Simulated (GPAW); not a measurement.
# Eigenchannels: Ir chain with two Zn atoms in line

The transmission of an Ir chain with two Zn atoms in line is taken apart here into eigenchannels, independent ways through the junction (PBE in GPAW, DZP basis). They are numbered by size at each energy, so that one number can stand for different waves at different energies. Spin–orbit coupling is left out. Both spins are treated alike.

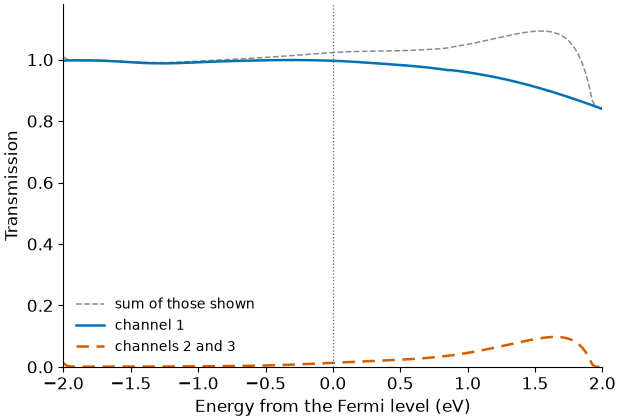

At the Fermi level channel 1, channel 2 and channel 3 pass 1.00, 0.01 and 0.01 of an electron wave for each spin; at low temperature practically all the current takes one of them. The leads are straight, evenly spaced chains, which a free chain of such atoms needn't be.

Unless a measurement is named, the values are calculated.

Cost of the run (GPAW, transmission, PBE, LCAO, ZnIr8, 18 atoms, k-mesh 1×1×2, basis dzp, transverse mesh 1×1): 3.9 min of wall time on 1 thread of Arm Neoverse V1, shared host.
